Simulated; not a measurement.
# The perfect (9,0) C nanotube

Wanted: the relaxed geometry and the bands of the (9,0) C nanotube.

Program: an electronic-structure code. Level of theory: DFT PBE, plane waves, PAW; relaxation of a wire's period, in the first sound run; inputs show where later runs differ. Results are calculated unless marked as measured.

## (1) Starting point

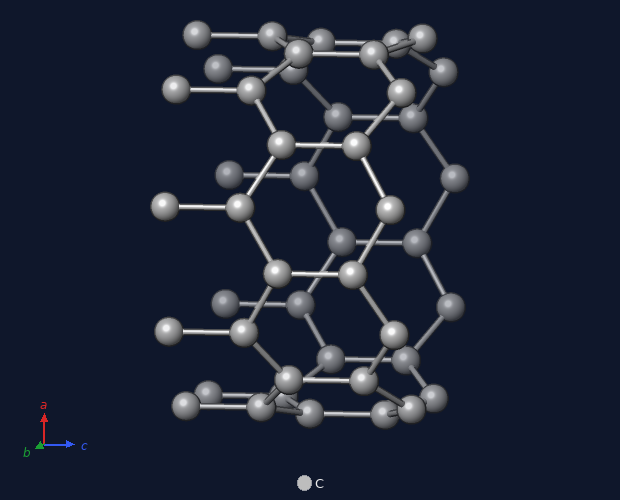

Start, viewed from the side, with the c axis across the page; carbon light grey. Some periodic images of atoms are drawn too.

The cell holds 36 atoms: 36 C. Its edges and angles: a = 13.846 Å, b = 13.739 Å, c = 4.260 Å, α = 90.0°, β = 90.0°, γ = 90.0°. Vacuum lies along a and b. The structure's axis is c.

## (2) Relaxation of atoms and period

Band widths follow the bond lengths, so the wire is relaxed first. The atoms and the third cell vector are free; the box across stays fixed as vacuum. A Fermi-Dirac smearing is set since the result may be a metal. The pressure printed is a third of the stress's trace over the whole box, vacuum included; only the stress along the axis is relaxed.

input.yaml

```yaml
crystal:
  lattice:
    - [13.846, 0.0, 0.0]
    - [0.0, 13.739, 0.0]
    - [0.0, 0.0, 4.26]
  atoms:
    - { symbol: C, position: [0.260902961, 0.587699512, 0.0] }
    - { symbol: C, position: [0.260902961, 0.412296046, 0.0] }
    - { symbol: C, position: [0.37277884, 0.722066362, 0.0] }
    - { symbol: C, position: [0.37277884, 0.277929196, 0.0] }
    - { symbol: C, position: [0.544182632, 0.752524854, 0.0] }
    - { symbol: C, position: [0.544182632, 0.247470704, 0.0] }
    - { symbol: C, position: [0.694912597, 0.664823121, 0.0] }
    - { symbol: C, position: [0.694912597, 0.335172437, 0.0] }
    - { symbol: C, position: [0.754440509, 0.499997779, 0.0] }
    - { symbol: C, position: [0.260902961, 0.587699512, 0.333333333] }
    - { symbol: C, position: [0.260902961, 0.412296046, 0.333333333] }
    - { symbol: C, position: [0.37277884, 0.722066362, 0.333333333] }
    - { symbol: C, position: [0.37277884, 0.277929196, 0.333333333] }
    - { symbol: C, position: [0.544182632, 0.752524854, 0.333333333] }
    - { symbol: C, position: [0.544182632, 0.247470704, 0.333333333] }
    - { symbol: C, position: [0.694912597, 0.664823121, 0.333333333] }
    - { symbol: C, position: [0.694912597, 0.335172437, 0.333333333] }
    - { symbol: C, position: [0.754440509, 0.499997779, 0.333333333] }
    - { symbol: C, position: [0.245558284, 0.499997779, 0.5] }
    - { symbol: C, position: [0.305086196, 0.664823121, 0.5] }
    - { symbol: C, position: [0.305086196, 0.335172437, 0.5] }
    - { symbol: C, position: [0.455816161, 0.752524854, 0.5] }
    - { symbol: C, position: [0.455816161, 0.247470704, 0.5] }
    - { symbol: C, position: [0.627219953, 0.722066362, 0.5] }
    - { symbol: C, position: [0.627219953, 0.277929196, 0.5] }
    - { symbol: C, position: [0.739095832, 0.587699512, 0.5] }
    - { symbol: C, position: [0.739095832, 0.412296046, 0.5] }
    - { symbol: C, position: [0.245558284, 0.499997779, 0.833333333] }
    - { symbol: C, position: [0.305086196, 0.664823121, 0.833333333] }
    - { symbol: C, position: [0.305086196, 0.335172437, 0.833333333] }
    - { symbol: C, position: [0.455816161, 0.752524854, 0.833333333] }
    - { symbol: C, position: [0.455816161, 0.247470704, 0.833333333] }
    - { symbol: C, position: [0.627219953, 0.722066362, 0.833333333] }
    - { symbol: C, position: [0.627219953, 0.277929196, 0.833333333] }
    - { symbol: C, position: [0.739095832, 0.587699512, 0.833333333] }
    - { symbol: C, position: [0.739095832, 0.412296046, 0.833333333] }
kpoints:
  mp_grid: { grid: [1, 1, 19] }
scf:
  occupations: { method: fermi_dirac, width: 0.05 }
hamiltonian:
  xc: pbe
relax:
  cell: { fix: [a, b, alpha, beta, gamma] }
  max_steps: 45
  f_tol: 0.03
```

Command:

```bash
$ dft run input.yaml --threads 4 --pin off --max-ram 16384MiB --backend cpu --events-out ev --progress --plain --runs-dir out
```

Numbers of over 12 decimals in the logs are rounded to 6 here.

What it wrote:

```text
Engine: dft, aarch64-unknown-linux-gnu
Pseudopotentials: kind: paw
Pseudopotential: C, paw, valence charge 4, recommended cutoff 420 eV (normal), C.paw
Functional definition: PBE
  parameter kappa = 0.804
  parameter beta = 0.066725
  exchange = pbe_x(kappa = kappa, mu = beta*pi^2/3)
  correlation = pbe_c(beta = beta)
Crystal: 36 atoms, lattice volume = 810.381 Å³
Basis set: ecut = 420 eV, 15797 PW (Γ), exchange–correlation on 192×192×60 points (8 copies of the dense FFT grid, shifted against one another)
Bands: 108, of which v1, the nominal top of the filled ones, is band 72 counted from 1 (71 counted from 0)
Symmetry: 8 space group operations
Space group: Pmma (ITA 51), of the structure as read, at distance tolerance 9.3e-5 Å
k-points: 10 of 19
Non-local potential: C, projectors of the file, l = 0: 2, l = 1: 2, l = 2: 1
PAW form: soft (Blöchl's): semilocal exchange-correlation on the pseudo side does not see the compensation charge
PAW one-centre angular grid: C, 110 points (default); XC on 64 Gauss nodes
Initial density: superposition of atomic densities (neutral atoms: chi_scale 0, normalization atom), corrected by the library's trained network
Initial wavefunctions: pseudopotential atomic-orbital guess
Functional: x = pbe(κ = 0.804, μ = 0.219515), c = pbe(β = 0.066725)
SCF iter   1: F=—  HF=-9027.955872 eV  |F-HF|=—  |Δ(HF+E_count)|=         —  Δρ=2.79e-3  dr2=5.04e-2  ethr=1.77e-3  ⟨swp⟩=12.9  Hψ=7457  notcnv=0  defer=137
preconditioner: auto → LDOS  [metal: Δε(μ)=0.089 eV  Ē_g=14.337 eV  σ=0.050 eV  W_gap=0.42  n_scr=126 (ndim 8)  ℏωp=15.7 eV  f_vac=0.579  D(μ)=1.73/eV (n_scr^D=4)  β→1.0]
SCF iter   2: F=—  HF=-9028.001858 eV  |F-HF|=—  |Δ(HF+E_count)|=   4.60e-2  Δρ=1.08e-3  dr2=4.78e-2  ethr=3.50e-5  ⟨swp⟩=3.9  Hψ=2614  notcnv=0  defer=265
SCF iter   3: F=—  HF=-9027.988623 eV  |F-HF|=—  |Δ(HF+E_count)|=   1.32e-2  Δρ=4.90e-4  dr2=6.23e-3  ethr=3.32e-5  ⟨swp⟩=2.3  Hψ=1447  notcnv=0  defer=265
SCF iter   4: F=—  HF=-9027.988231 eV  |F-HF|=—  |Δ(HF+E_count)|=   3.91e-4  Δρ=1.05e-4  dr2=2.62e-4  ethr=4.33e-6  ⟨swp⟩=2.3  Hψ=1336  notcnv=0  defer=265
SCF iter   5: F=—  HF=-9027.988226 eV  |F-HF|=—  |Δ(HF+E_count)|=   4.92e-6  Δρ=1.72e-5  dr2=6.39e-6  ethr=1.82e-7  ⟨swp⟩=2.0  Hψ=1527  notcnv=0  defer=265
SCF iter   6: F=—  HF=-9027.988378 eV  |F-HF|=—  |Δ(HF+E_count)|=   1.52e-4  Δρ=2.25e-6  dr2=9.53e-8  ethr=6.94e-11  ⟨swp⟩=4.0  Hψ=4590  notcnv=0
SCF iter   7: F=-9027.988378 eV  HF=-9027.988378 eV  |F-HF|=2.22e-9  |Δ(HF+E_count)|=   1.20e-8  Δρ=6.02e-7  dr2=3.66e-9  ethr=6.62e-11  ⟨swp⟩=3.0  Hψ=3196  notcnv=0
SCF 1 converged in 7 iterations: F = -9027.988378 eV  dr2 = 3.66e-9
  greatest PAW one-centre occupation: 0.675 electrons in one spin orbital (limit 2), on the C atom at site 29 (counted from 0), in its partial waves of l = 0
relax step   1: F+E_penalty+E_count = -9027.98837818 eV  Δ(F+E_penalty+E_count) = +0.000e0 eV  max|allowed force component| = 2.558e-1 eV/Å  Δτ_max = 0.0000 Å  P = +2.563 GPa  Ω = 810.381 Å³  fix = [a, b, alpha, beta, gamma]  reactions: a +2.813, b +2.811 GPa  (7 SCF iters, dr2 threshold 1.00e-7 eV, accepted)
Crystal: 36 atoms, lattice volume = 811.692 Å³
Basis set: ecut = 420 eV, 15833 PW (Γ), exchange–correlation on 192×192×60 points (8 copies of the dense FFT grid, shifted against one another)
Initial density: handed on by an earlier stage of this run
Initial wavefunctions: those handed on with the density
iter 1 solved again at ethr=2.98e-4 eV; its pass at ethr=3.10e-3 eV (dr2=4.29e-1 eV) is discarded
SCF iter   1: F=—  HF=-9028.291116 eV  |F-HF|=—  |Δ(HF+E_count)|=         —  Δρ=7.67e-3  dr2=4.19e-1  ethr=2.98e-4  ⟨swp⟩=6.5  Hψ=4711  notcnv=0  defer=1
preconditioner: auto → LDOS  [metal: Δε(μ)=0.006 eV  Ē_g=14.119 eV  σ=0.050 eV  W_gap=0.03  n_scr=126 (ndim 8)  ℏωp=15.6 eV  f_vac=0.576  D(μ)=2.11/eV (n_scr^D=8)  β→1.0]
SCF iter   2: F=—  HF=-9028.350733 eV  |F-HF|=—  |Δ(HF+E_count)|=   5.96e-2  Δρ=4.75e-3  dr2=6.25e-1  ethr=2.91e-4  ⟨swp⟩=6.5  Hψ=3263  notcnv=0  defer=22
SCF iter   3: F=—  HF=-9028.167842 eV  |F-HF|=—  |Δ(HF+E_count)|=   1.83e-1  Δρ=6.73e-4  dr2=3.68e-3  ethr=2.91e-4  ⟨swp⟩=3.1  Hψ=1895  notcnv=0  defer=221
SCF iter   4: F=—  HF=-9028.166919 eV  |F-HF|=—  |Δ(HF+E_count)|=   9.23e-4  Δρ=1.00e-4  dr2=2.05e-5  ethr=2.56e-6  ⟨swp⟩=2.0  Hψ=1541  notcnv=0  defer=225
SCF iter   5: F=—  HF=-9028.167008 eV  |F-HF|=—  |Δ(HF+E_count)|=   8.86e-5  Δρ=7.76e-6  dr2=1.14e-6  ethr=2.50e-9  ⟨swp⟩=5.0  Hψ=3833  notcnv=0
SCF iter   6: F=-9028.167007 eV  HF=-9028.167007 eV  |F-HF|=3.44e-8  |Δ(HF+E_count)|=   1.35e-7  Δρ=1.93e-6  dr2=4.69e-8  ethr=7.93e-10  ⟨swp⟩=2.0  Hψ=3156  notcnv=0
SCF 2 converged in 6 iterations: F = -9028.167007 eV  dr2 = 4.69e-8
  greatest PAW one-centre occupation: 0.672 electrons in one spin orbital (limit 2), on the C atom at site 28 (counted from 0), in its partial waves of l = 0
relax step   2: F+E_penalty+E_count = -9028.16700733 eV  Δ(F+E_penalty+E_count) = -1.786e-1 eV  max|allowed force component| = 2.206e-1 eV/Å  Δτ_max = 0.0319 Å  P = +0.819 GPa  Ω = 811.692 Å³  energy of the carried Pulay correction = -1.764e-3 eV  fix = [a, b, alpha, beta, gamma]  reactions: a +0.941, b +0.939 GPa  (6 SCF iters, dr2 threshold 3.60e-6 eV, accepted)
Crystal: 36 atoms, lattice volume = 812.410 Å³
Basis set: ecut = 420 eV, 15857 PW (Γ), exchange–correlation on 192×192×60 points (8 copies of the dense FFT grid, shifted against one another)
iter 1 solved again at ethr=6.24e-5 eV; its pass at ethr=3.10e-3 eV (dr2=8.99e-2 eV) is discarded
SCF iter   1: F=—  HF=-9028.224152 eV  |F-HF|=—  |Δ(HF+E_count)|=         —  Δρ=3.66e-3  dr2=9.58e-2  ethr=6.24e-5  ⟨swp⟩=4.8  Hψ=4327  notcnv=0
preconditioner: auto → LDOS  [metal: Δε(μ)=0.072 eV  Ē_g=14.110 eV  σ=0.050 eV  W_gap=0.35  n_scr=126 (ndim 8)  ℏωp=15.6 eV  f_vac=0.575  D(μ)=1.84/eV (n_scr^D=4)  β→1.0]
SCF iter   2: F=—  HF=-9028.240109 eV  |F-HF|=—  |Δ(HF+E_count)|=   1.60e-2  Δρ=2.32e-3  dr2=1.53e-1  ethr=6.24e-5  ⟨swp⟩=5.8  Hψ=3069  notcnv=0
SCF iter   3: F=—  HF=-9028.195243 eV  |F-HF|=—  |Δ(HF+E_count)|=   4.49e-2  Δρ=3.04e-4  dr2=5.84e-4  ethr=6.24e-5  ⟨swp⟩=3.1  Hψ=1977  notcnv=0  defer=32
SCF iter   4: F=—  HF=-9028.195188 eV  |F-HF|=—  |Δ(HF+E_count)|=   5.46e-5  Δρ=5.14e-5  dr2=5.19e-6  ethr=4.06e-7  ⟨swp⟩=2.0  Hψ=1795  notcnv=0  defer=32
SCF iter   5: F=-9028.195193 eV  HF=-9028.195193 eV  |F-HF|=2.51e-8  |Δ(HF+E_count)|=   4.55e-6  Δρ=4.45e-6  dr2=1.33e-7  ethr=2.11e-9  ⟨swp⟩=4.1  Hψ=3285  notcnv=0
SCF 3 converged in 5 iterations: F = -9028.195193 eV  dr2 = 1.33e-7
[...]
eigensolver tolerance schedule: the retry pair's looser diagonalisation over-reported the residual by 4717.76 of it (diagonalisation noise at 1.83 of the residual, at the tolerance the schedule requests for it); recorded, not acted on — ethr = c·dr2/N_el stays at c = 1.0e-1
preconditioner: auto → LDOS  [metal: Δε(μ)=0.102 eV  Ē_g=14.145 eV  σ=0.050 eV  W_gap=0.47  n_scr=126 (ndim 8)  ℏωp=15.6 eV  f_vac=0.574  D(μ)=1.62/eV (n_scr^D=4)  β→1.0]
SCF iter   2: F=—  HF=-9028.199904 eV  |F-HF|=—  |Δ(HF+E_count)|=   1.07e-4  Δρ=2.03e-6  dr2=1.43e-8  ethr=9.00e-11  ⟨swp⟩=3.7  Hψ=2885  notcnv=0  defer=9
SCF iter   3: F=—  HF=-9028.199904 eV  |F-HF|=—  |Δ(HF+E_count)|=   4.23e-9  Δρ=4.96e-7  dr2=2.73e-9  ethr=9.92e-12  ⟨swp⟩=2.0  Hψ=1415  notcnv=0  defer=9
SCF iter   4: F=—  HF=-9028.199904 eV  |F-HF|=—  |Δ(HF+E_count)|=   3.80e-9  Δρ=1.55e-7  dr2=5.63e-10  ethr=1.90e-12  ⟨swp⟩=2.0  Hψ=1470  notcnv=0  defer=9
SCF iter   5: F=-9028.199904 eV  HF=-9028.199904 eV  |F-HF|=1.38e-10  |Δ(HF+E_count)|=  1.89e-10  Δρ=6.82e-8  dr2=1.00e-10  ethr=1.00e-12  ⟨swp⟩=4.0  Hψ=3081  notcnv=0
SCF 5 converged in 5 iterations: F = -9028.199904 eV  dr2 = 1.00e-10
relax step   5: F+E_penalty+E_count = -9028.19990354 eV  Δ(F+E_penalty+E_count) = -2.426e-3 eV  max|allowed force component| = 6.885e-3 eV/Å  Δτ_max = 0.0000 Å  P = -0.009 GPa  Ω = 812.249 Å³  fix = [a, b, alpha, beta, gamma]  reactions: a -0.006, b -0.010 GPa  stress off target by 1.10e-2 GPa on what of the cell is left free  SCF on the basis re-selected at this cell (its energy is not comparable with the rows above)  (5 SCF iters)
basis re-selected at this cell: Δ(F+E_penalty+E_count) = -2.426e-3 eV, ΔP = +0.006 GPa vs the last step (what re-selecting the basis moved, of the pressure what is left beyond the Pulay correction that the steps carried, after the strain that the cell walked since its last selection, with what the two solves' SCF thresholds leave and, on support functions, any second-order correction that the steps lacked; it is no m [...]
SCF converged after 5 iterations
Free energy (F): -9028.199904 eV
Harris-Foulkes:  -9028.199904 eV  (|F-HF|=1.38e-10)
Internal energy: -9028.187681 eV  (E = F + TS)
E sigma→0 (E₀):  -9028.193792 eV
Entropy (-TS):   -0.012223 eV (-0.340 meV/atom)
Fermi energy:    0.219408 eV
--- Per-component energies (eV) ---
  E_band       = -1300.935975
  E_kinetic    = 3265.245052
  E_local      = -28673.658087  (includes V_loc(G=0)·N_el)
  E_nonlocal   = 981.159119
  E_hartree    = 12752.292657
  E_xc         = -1724.327869
  E_vxc        = -2134.500386  (∫ρ·V_xc dr)
  E_paw        = -3575.448113  (= ΣΔE_a)
  E_vpaw       = -243.767580  (= ΣTr[D̂ρ^β])
  E_aug_tail   = 0.000275  (compensation charges beyond the density's cutoff)
  E_ewald      = 7946.549285
  E_smearing   = -0.012223  (= −TS)
  E_closure    = -0.000000  (closes the sum)
  Σ components = -9028.199904   (vs F -9028.199904, Δ=0.00e0)
--- Forces (eV/Å), atoms counted from 1 ---
  atom   1  C      0.00048735    -0.00012081    -0.00653334
  atom   2  C      0.00048735     0.00012081    -0.00653334
  atom   3  C      0.00032401    -0.00048525    -0.00671721
  atom   4  C      0.00032401     0.00048525    -0.00671721
  atom   5  C      0.00002445    -0.00054492    -0.00665250
  atom   6  C      0.00002445     0.00054492    -0.00665250
  atom   7  C     -0.00044603    -0.00024034    -0.00670187
  atom   8  C     -0.00044603     0.00024034    -0.00670187
  atom   9  C     -0.00050282    -0.00000000    -0.00688535
  atom  10  C      0.00048735    -0.00012081     0.00653334
  atom  11  C      0.00048735     0.00012081     0.00653334
  atom  12  C      0.00032401    -0.00048525     0.00671721
  atom  13  C      0.00032401     0.00048525     0.00671721
  atom  14  C      0.00002445    -0.00054492     0.00665250
  atom  15  C      0.00002445     0.00054492     0.00665250
  atom  16  C     -0.00044603    -0.00024034     0.00670187
  atom  17  C     -0.00044603     0.00024034     0.00670187
  atom  18  C     -0.00050282     0.00000000     0.00688535
  atom  19  C      0.00050282    -0.00000000    -0.00688535
  atom  20  C      0.00044603    -0.00024034    -0.00670187
  atom  21  C      0.00044603     0.00024034    -0.00670187
  atom  22  C     -0.00002445    -0.00054492    -0.00665250
  atom  23  C     -0.00002445     0.00054492    -0.00665250
  atom  24  C     -0.00032401    -0.00048525    -0.00671721
  atom  25  C     -0.00032401     0.00048525    -0.00671721
  atom  26  C     -0.00048735    -0.00012081    -0.00653334
  atom  27  C     -0.00048735     0.00012081    -0.00653334
  atom  28  C      0.00050282     0.00000000     0.00688535
  atom  29  C      0.00044603    -0.00024034     0.00670187
  atom  30  C      0.00044603     0.00024034     0.00670187
  atom  31  C     -0.00002445    -0.00054492     0.00665250
  atom  32  C     -0.00002445     0.00054492     0.00665250
  atom  33  C     -0.00032401    -0.00048525     0.00671721
  atom  34  C     -0.00032401     0.00048525     0.00671721
  atom  35  C     -0.00048735    -0.00012081     0.00653334
  atom  36  C     -0.00048735     0.00012081     0.00653334
  max |Σ_I F_I| component: 2.60e-18 eV/Å
--- Stress (GPa, compression-positive) ---
       -0.005909       0.000000       0.000000
        0.000000      -0.010246       0.000000
        0.000000       0.000000      -0.010987
  P = ⅓ Tr σ = -0.0090 GPa (-0.090 kbar)
--- Relaxed structure (4 steps of the walk, 4 accepted, 1 SCFs on fresh bases) ---
  F+E_penalty+E_count = -9028.19990354 eV   max|allowed force component| = 6.885e-3 eV/Å   (the final SCF, on the basis selected at the relaxed cell)
  cell:  # Å, volume = 812.2488 Å³
    - [13.846, 0.0, 0.0]
    - [0.0, 13.739, 0.0]
    - [0.0, 0.0, 4.269821]
  atoms:
    - { symbol: C, position: [0.257647, 0.588897, 0.000473985] }
    - { symbol: C, position: [0.257647, 0.411099, 0.000473985] }
    - { symbol: C, position: [0.371041, 0.725105, 0.000481504] }
    - { symbol: C, position: [0.371041, 0.274891, 0.000481504] }
    - { symbol: C, position: [0.544784, 0.755976, 0.000473794] }
    - { symbol: C, position: [0.544784, 0.244020, 0.000473794] }
    - { symbol: C, position: [0.697567, 0.667071, 0.00047473] }
    - { symbol: C, position: [0.697567, 0.332925, 0.00047473] }
    - { symbol: C, position: [0.757910, 0.499997779, 0.000482381] }
    - { symbol: C, position: [0.257647, 0.588897, 0.332859] }
    - { symbol: C, position: [0.257647, 0.411099, 0.332859] }
    - { symbol: C, position: [0.371041, 0.725105, 0.332852] }
    - { symbol: C, position: [0.371041, 0.274891, 0.332852] }
    - { symbol: C, position: [0.544784, 0.755976, 0.332860] }
    - { symbol: C, position: [0.544784, 0.244020, 0.332860] }
    - { symbol: C, position: [0.697567, 0.667071, 0.332859] }
    - { symbol: C, position: [0.697567, 0.332925, 0.332859] }
    - { symbol: C, position: [0.757910, 0.499997779, 0.332851] }
    - { symbol: C, position: [0.242089, 0.499997779, 0.500482] }
    - { symbol: C, position: [0.302432, 0.667071, 0.500475] }
    - { symbol: C, position: [0.302432, 0.332925, 0.500475] }
    - { symbol: C, position: [0.455215, 0.755976, 0.500474] }
    - { symbol: C, position: [0.455215, 0.244020, 0.500474] }
    - { symbol: C, position: [0.628957, 0.725105, 0.500482] }
    - { symbol: C, position: [0.628957, 0.274891, 0.500482] }
    - { symbol: C, position: [0.742352, 0.588897, 0.500474] }
    - { symbol: C, position: [0.742352, 0.411099, 0.500474] }
    - { symbol: C, position: [0.242089, 0.499997779, 0.832851] }
    - { symbol: C, position: [0.302432, 0.667071, 0.832859] }
    - { symbol: C, position: [0.302432, 0.332925, 0.832859] }
    - { symbol: C, position: [0.455215, 0.755976, 0.832860] }
    - { symbol: C, position: [0.455215, 0.244020, 0.832860] }
    - { symbol: C, position: [0.628957, 0.725105, 0.832852] }
    - { symbol: C, position: [0.628957, 0.274891, 0.832852] }
    - { symbol: C, position: [0.742352, 0.588897, 0.832859] }
    - { symbol: C, position: [0.742352, 0.411099, 0.832859] }
```

Run time: 2.9 min. Hardware: 4 threads of Arm Neoverse N1, shared host; peak memory 2.5 GiB.

[end of part 1 of 4]

[Logs are printed without paths, hosts, clocks, repeated set-up lines and the standing remarks that a program may print on its own settings, such as how far it seeks lower states.]

[Hosts, paths, dates, database ids (printed as entryN), source tags and the programs' standing remarks are cut or masked in the printed files.]
